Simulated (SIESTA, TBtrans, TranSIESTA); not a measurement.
# Green-function transport: 2 layers of Rh in Fe(100), on the host's in-plane sites, part 2 of 4

Aim: the magnetoresistance of 2 layers of Rh in Fe(100), on the host's in-plane sites. The current runs along the third cell vector; the first and last atoms are layers of the leads.

SIESTA 5.4.2, TranSIESTA 5.4.2 and TBtrans 5.4.2; PBE, numerical atomic orbitals (SZP), PseudoDojo norm-conserving files converted to PSML; Green functions with half-infinite leads (the session's first sound run).

So far. Step 2 (The electrode): SIESTA lists orbital radii in bohr. The longest on the lead's atoms, 6.58 bohr, is 3.48 Å, so two such orbitals overlap up to 6.96 Å; the nearest atoms of layers two apart are 10.11 Å apart. The projectors of the pseudopotentials let the Hamiltonian reach a little farther than the overlap.

### 3. Self-consistent junction, 0 V, case parallel

This step: PBE, numerical atomic orbitals (SZP), PseudoDojo norm-conserving files converted to PSML; open system by non-equilibrium Green functions (TranSIESTA 5.4.2).

Now the junction itself. A periodic cycle gives a start, then the density is found from Green functions with open boundaries, summed on a complex contour that starts below the deepest valence shell.

DEV.fdf reads:

```
SystemLabel DEV
NumberOfAtoms 18
NumberOfSpecies 2
%block ChemicalSpeciesLabel
  1 26 Fe
  2 45 Rh
%endblock ChemicalSpeciesLabel
LatticeConstant 1.0 Ang
%block LatticeVectors
  2.830000 0.000000 0.000000
  0.000000 2.830000 0.000000
  0.000000 0.000000 26.147466
%endblock LatticeVectors
AtomicCoordinatesFormat Ang
%block AtomicCoordinatesAndAtomicSpecies
  0.000000 0.000000 0.707500 1
  1.415000 1.415000 2.122500 1
  0.000000 0.000000 3.537500 1
  1.415000 1.415000 4.952500 1
  0.000000 0.000000 6.367500 1
  1.415000 1.415000 7.782500 1
  0.000000 0.000000 9.197500 1
  1.415000 1.415000 10.612500 1
  0.000000 0.000000 12.196866 2
  1.415000 1.415000 13.950599 2
  0.000000 0.000000 15.534966 1
  1.415000 1.415000 16.949966 1
  0.000000 0.000000 18.364966 1
  1.415000 1.415000 19.779966 1
  0.000000 0.000000 21.194966 1
  1.415000 1.415000 22.609966 1
  0.000000 0.000000 24.024966 1
  1.415000 1.415000 25.439966 1
%endblock AtomicCoordinatesAndAtomicSpecies
%block DM.InitSpin
  1 2.50
  2 2.50
  3 2.50
  4 2.50
  5 2.50
  6 2.50
  7 2.50
  8 2.50
  11 2.50
  12 2.50
  13 2.50
  14 2.50
  15 2.50
  16 2.50
  17 2.50
  18 2.50
%endblock DM.InitSpin
XC.Functional GGA
XC.Authors PBE
PAO.BasisSize SZP
PAO.EnergyShift 0.01 Ry
PAO.SplitNorm 0.15
Mesh.Cutoff 300 Ry
ElectronicTemperature 300 K
Spin polarized
MaxSCFIterations 200
SCF.MustConverge true
SCF.DM.Tolerance 0.002
SCF.H.Tolerance 0.03 eV
TS.SCF.DM.Tolerance 0.0001
TS.SCF.H.Tolerance 2.205e-04 Ry
SCF.Mixer.Method Pulay
SCF.Mixer.Weight 0.05
SCF.Mixer.History 10
WriteMullikenPop 1
%block kgrid.MonkhorstPack
  10 0 0 0.0
  0 10 0 0.0
  0 0 2 0.0
%endblock kgrid.MonkhorstPack
%block TS.Elecs
  Left
  Right
%endblock TS.Elecs
%block TS.Elec.Left
  HS ELEC.TSHS
  DM-init bulk
  chemical-potential Left
  semi-inf-direction -A3
  electrode-position 1
  bulk true
  Eta 0.0001 eV
  Out-of-core true
  tbt.Out-of-core false
%endblock TS.Elec.Left
%block TS.Elec.Right
  HS ELEC.TSHS
  DM-init bulk
  chemical-potential Right
  semi-inf-direction +A3
  electrode-position end -1
  bulk true
  Eta 0.0001 eV
  Out-of-core true
  tbt.Out-of-core false
%endblock TS.Elec.Right
%block TS.ChemPots
  Left
  Right
%endblock TS.ChemPots
%block TS.ChemPot.Left
  mu V/2
  contour.eq
    begin
      C-Left
      T-Left
    end
%endblock TS.ChemPot.Left
%block TS.Contour.C-Left
  part circle
  from -110.0 eV + V/2 to -10 kT + V/2
  points 40
  method g-legendre
%endblock TS.Contour.C-Left
%block TS.Contour.T-Left
  part tail
  from prev to inf
  points 10
  method g-fermi
%endblock TS.Contour.T-Left
%block TS.ChemPot.Right
  mu -V/2
  contour.eq
    begin
      C-Right
      T-Right
    end
%endblock TS.ChemPot.Right
%block TS.Contour.C-Right
  part circle
  from -110.0 eV - V/2 to -10 kT - V/2
  points 40
  method g-legendre
%endblock TS.Contour.C-Right
%block TS.Contour.T-Right
  part tail
  from prev to inf
  points 10
  method g-fermi
%endblock TS.Contour.T-Right
TS.Elecs.Neglect.Principal true
TS.Contours.Eq.Pole 2.5 eV
%block TS.Contours.nEq
  neq
%endblock TS.Contours.nEq
%block TS.Contour.nEq.neq
  part line
  from -|V|/2 - 5 kT to |V|/2 + 5 kT
  delta 0.02 eV
  method mid-rule
%endblock TS.Contour.nEq.neq
Diag.ParallelOverK true
SaveElectrostaticPotential true
DM.UseSaveDM true
SolutionMethod transiesta
TS.Voltage 0 eV
TS.SCF.dQ.Converge false
TS.Contours.nEq.Eta 0.005 eV
```

Launch:

```console
OMP_NUM_THREADS=1 mpirun -n 4 siesta DEV.fdf > parallel.scf0.out
```

The program printed:

```text
[set-up: chosen lines alone; mixer, timer, moment and ruler lines and repeats of a warning are left out throughout]
                           *  WELCOME TO SIESTA  *
reinit: Reading from file DEV.fdf
reinit: System Label: DEV
Semicore shell(s) with  8 electrons included in the valence for Fe
Semicore shell(s) with  8 electrons included in the valence for Rh
# WARNING: This information might be incomplete!
siesta: System type = bulk
initatomlists: Number of atoms, orbitals, and projectors:     18   234   324
redata: Spin configuration                          = collinear
redata: Mesh Cutoff                                 =   300.0000 Ry
redata: Max. number of SCF Iter                     =      200
Total number of electrons:   290.000000
siesta: k-grid: Number of k-points = 116
Electrode: Left has very few k-points in the semi-infinite direction, at least 20 is recommended.
ts: Voltage                                         =    0.0000 Volts
ts: Electronic temperature                          =  300.000000 K
ts: Solution method                                 =    BTD
ts:           >> Electrodes <<
ts: >> Left
ts:   Semi-infinite direction for electrode         = negative wrt. E3
ts:   Chemical shift                                =    0.000000 eV
ts:   Electronic temperature                        =  300.000000 K
ts:   Bulk H, S in electrode region                 =    T
ts: >> Right
ts:   Semi-infinite direction for electrode         = positive wrt. E3
ts:   Chemical shift                                =    0.000000 eV
ts:   Electronic temperature                        =  300.000000 K
ts:   Bulk H, S in electrode region                 =    T
ts:            >> Residual contour <<
ts:    Number of poles                              =   16
ts:          >> Equilibrium contour <<
 Left principal cell is perfect!
 Right principal cell is perfect!
Attempting to read DM, EDM from TSDE file... Failed...
Attempting to read DM from file... Failed...
transiesta: Initialization run using siesta
InitMesh: MESH = 30 x 30 x 288 = 259200
InitMesh: Mesh cutoff (required, used) =   300.000   310.579 Ry
[...]
iscf     Eharris(eV)        E_KS(eV)     FreeEng(eV)     dDmax    Ef(eV) dHmax(eV)
   scf:    1   -59937.503968   -60618.288296   -60618.318924  0.912497 -1.891962260.974622
   scf:    2    19728.478701   -35522.938635   -35522.991662  0.795831 -5.417821**********
   scf:    3   -63675.373169   -59832.681578   -59832.740528  0.744173 -1.986874326.637211
   scf:    4   -60906.052794   -60894.608766   -60894.649897  0.358588 -2.396009 46.096860
   scf:    5   -60915.208841   -60914.156954   -60914.197346  0.070853 -2.487096 11.266817
   scf:    6   -60915.151346   -60915.664911   -60915.705291  0.021421 -2.578895 20.210218
   scf:    7   -60930.293407   -60924.193726   -60924.235767  0.065659 -3.724139 15.933185
   scf:    8   -60921.259848   -60923.908826   -60923.950892  0.016120 -3.871265 19.402966
   scf:    9   -60927.218991   -60926.569573   -60926.614813  0.030579 -4.404153  4.000610
   scf:   10   -60926.551155   -60926.693134   -60926.737970  0.008021 -4.362952  4.121991
   scf:   11   -60926.263257   -60926.542150   -60926.586295  0.006490 -4.334399  7.564799
   scf:   12   -60925.680945   -60926.547761   -60926.593048  0.015292 -4.393160  7.008638
[... 40 further cycles ...]
ts-scf:   22   -77542.715971   -77542.783952   -77542.783952  0.001242 -4.336326  0.057364
ts-q:         D        E1        C1        E2        C2         dQ    Qup-Qdn
ts-q:    97.592    95.568     0.422    95.568     0.423  0.491E-02  0.372E+02
ts-scf:   23   -77542.990428   -77542.886229   -77542.886229  0.000439 -4.336326  0.128025
ts-q:    97.593    95.568     0.419    95.568     0.419 -0.198E-02  0.373E+02
ts-scf:   24   -77542.656591   -77542.772957   -77542.772957  0.000537 -4.336326  0.056269
ts-q:    97.597    95.568     0.417    95.568     0.417 -0.146E-02  0.373E+02
ts-scf:   25   -77542.786619   -77542.779665   -77542.779665  0.000769 -4.336326  0.042415
ts-q:    97.603    95.568     0.417    95.568     0.417  0.485E-02  0.373E+02
ts-scf:   26   -77542.981870   -77542.879834   -77542.879834  0.001258 -4.336326  0.126624
ts-q:    97.607    95.568     0.414    95.568     0.414  0.202E-02  0.373E+02
ts-scf:   27   -77542.769871   -77542.825348   -77542.825348  0.000970 -4.336326  0.054128
ts-q:    97.613    95.568     0.409    95.568     0.409 -0.223E-02  0.373E+02
ts-scf:   28   -77542.682283   -77542.754689   -77542.754689  0.001381 -4.336326  0.053817
ts-q:    97.614    95.568     0.409    95.568     0.409 -0.362E-03  0.373E+02
ts-scf:   29   -77542.820893   -77542.787430   -77542.787430  0.000403 -4.336326  0.007367
ts-q:    97.614    95.568     0.410    95.568     0.410  0.380E-03  0.373E+02
ts-scf:   30   -77542.813051   -77542.800099   -77542.800099  0.000186 -4.336326  0.014147
ts-q:    97.615    95.568     0.409    95.568     0.409 -0.180E-03  0.373E+02
ts-scf:   31   -77542.783103   -77542.791708   -77542.791708  0.000329 -4.336326  0.001834
ts-q:    97.617    95.568     0.407    95.568     0.407 -0.121E-02  0.374E+02
ts-scf:   32   -77542.762830   -77542.777476   -77542.777476  0.000364 -4.336326  0.026458
ts-q:    97.617    95.568     0.408    95.568     0.408 -0.160E-03  0.373E+02
ts-scf:   33   -77542.814884   -77542.795977   -77542.795977  0.000071 -4.336326  0.001976
SCF Convergence by DM+H criterion
max |DM_out - DM_in|         :     0.0000710958
max |H_out - H_in|      (eV) :     0.0019761581
     Q(TS) - Q(dev)          :    -0.0001595426
SCF cycle converged after 33 iterations
[...]
siesta: E_KS(eV) =           -60928.1864
[...]
Max    0.993914    constrained
[...]
Max    0.993914    constrained
[...]
transiesta: Charge distribution, target =    290.00000
Total charge                  [Q]  :    163.67461    126.32523    289.99984
Device                        [D]  :     54.42608     43.19078
Left                          [E1] :    54.21633     41.35127
Left                 / device [C1] :     0.30027      0.10741
Right                         [E2] :    54.21633     41.35127
Right                / device [C2] :     0.30027      0.10741
Other                         [O]  :      0.21532      0.21708
Excess charge                [dQ]  : -1.59543E-04
[...]
siesta: Final energy (eV):
siesta:  Band Struct. =  -10329.136308
siesta:       Kinetic =   27374.055469
siesta:       Hartree =   14988.972150
siesta:         Edftu =       0.000000
siesta:       Eso     =       0.000000
siesta:    Ext. field =       0.000000
siesta:         Exch. =   -8313.557553
siesta:         Corr. =    -481.862323
siesta:     Bulk bias =       0.000000
siesta:   Exch.-corr. =   -8795.419876
siesta:  Ion-electron =  -59024.704854
siesta:       Ion-ion =  -35471.089251
siesta:       Ekinion =       0.000000
siesta: D3 dispersion =       0.000000
siesta:         Total =  -60928.186362
ts:         E-dN  =       0.000000
ts:     Band Stru =   -3384.240923
ts:       Kinetic =    8440.153048
ts:      Ion-elec =  -56705.412048
ts:         Total =  -77542.795977
siesta:         Fermi =      -4.336326
siesta: Atomic forces (eV/Ang):
siesta:      1    0.000000    0.000000   -0.005112
siesta:      2    0.000000   -0.000000    0.013192
siesta:      3   -0.000000   -0.000000   -0.001158
siesta:      4   -0.000000    0.000000    0.019162
siesta:      5    0.000000    0.000000   -0.094194
siesta:      6   -0.000000    0.000000    0.098065
siesta:      7    0.000000    0.000000   -0.263666
siesta:      8    0.000000    0.000000    0.080219
siesta:      9   -0.000000   -0.000000   -0.993908
siesta:     10   -0.000000   -0.000000    0.993914
siesta:     11    0.000000    0.000000   -0.080227
siesta:     12    0.000000    0.000000    0.263676
siesta:     13   -0.000000    0.000000   -0.098069
siesta:     14    0.000000    0.000000    0.094192
siesta:     15   -0.000000    0.000000   -0.019164
siesta:     16   -0.000000   -0.000000    0.001156
siesta:     17   -0.000000    0.000000   -0.013194
siesta:     18    0.000000   -0.000000    0.005110
siesta: ----------------------------------------
siesta:    Tot   -0.000000   -0.000000   -0.000005
[...]
WARNING: BASIS_ENTHALPY and BASIS_HARRIS_ENTHALPY files are deprecated. They will be removed in future releases.
[...]
Mulliken Atomic Populations:
Atom #   charge [q] valence [e]      Sz [e]  Species
     1     0.000000   16.000000    2.143884  Fe
     2     0.000000   16.000000    2.143884  Fe
     3    -0.000013   16.000013    2.143856  Fe
     4    -0.000350   16.000350    2.143150  Fe
     5    -0.000876   16.000876    2.166939  Fe
     6     0.013592   15.986408    2.218900  Fe
     7    -0.053542   16.053542    2.523819  Fe
     8     0.280062   15.719938    2.866745  Fe
     9    -0.238792   17.238792    0.323511  Rh
    10    -0.238795   17.238795    0.323510  Rh
    11     0.280066   15.719934    2.866749  Fe
    12    -0.053545   16.053545    2.523819  Fe
    13     0.013592   15.986408    2.218900  Fe
    14    -0.000876   16.000876    2.166939  Fe
    15    -0.000350   16.000350    2.143150  Fe
    16    -0.000013   16.000013    2.143856  Fe
    17    -0.000000   16.000000    2.143884  Fe
    18    -0.000000   16.000000    2.143884  Fe
-------------------------------------------
 Total     0.000160               37.349379
[...]
Job completed
Job completed
```

It took 6.9 min on 4 MPI ranks of Arm Neoverse V1, shared host; peak memory 0.97 GiB.

This step gave:

* orbitals: 234
* excess charge of the open region: -1.60e-4 e

Mulliken moment by atom:

| atom | Mulliken moment (μB) |
| --- | --- |
| Fe1 | 2.14 |
| Fe2 | 2.14 |
| Fe3 | 2.14 |
| Fe4 | 2.14 |
| Fe5 | 2.17 |
| Fe6 | 2.22 |
| Fe7 | 2.52 |
| Fe8 | 2.87 |
| Rh9 | 0.32 |
| Rh10 | 0.32 |
| Fe11 | 2.87 |
| Fe12 | 2.52 |
| Fe13 | 2.22 |
| Fe14 | 2.17 |
| Fe15 | 2.14 |
| Fe16 | 2.14 |
| Fe17 | 2.14 |
| Fe18 | 2.14 |

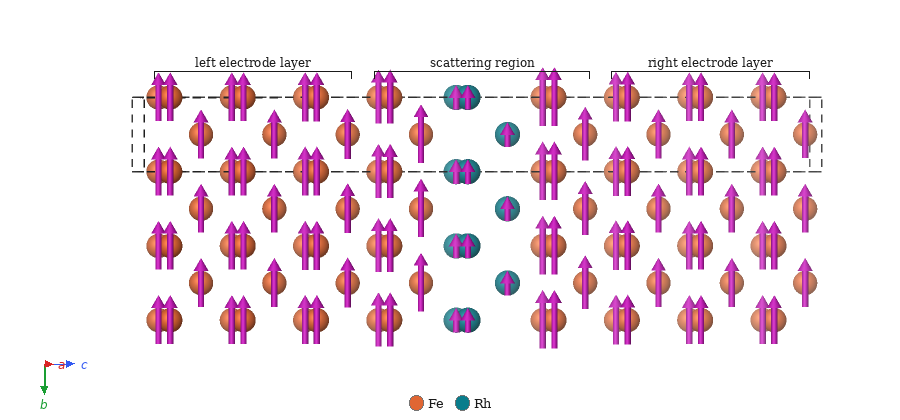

Mulliken moment as arrows, the longest 2.87 μB. Up and down stand for the sign. Arrows give size and sign along the axis of quantisation, drawn up and down the page. Each arrow also spans its atom, so small moments look longer than they are. 1×3×1 cells are drawn. Some periodic images of atoms are drawn too.

The open region is not held to a fixed charge; it ends 1.6e-4 electron under neutrality, which is small.

(Continued in part 3 of 4.)

[Logs are printed without paths, hosts, clocks, repeated set-up lines and the standing remarks that a program may print on its own settings, such as how far it seeks lower states.]

[Hosts, paths, dates, database ids (printed as entryN), source tags and the programs' standing remarks are cut or masked in the printed files.]

[The hand estimate by Mott's formula is printed only where it lies within 25 % of the full integral.]
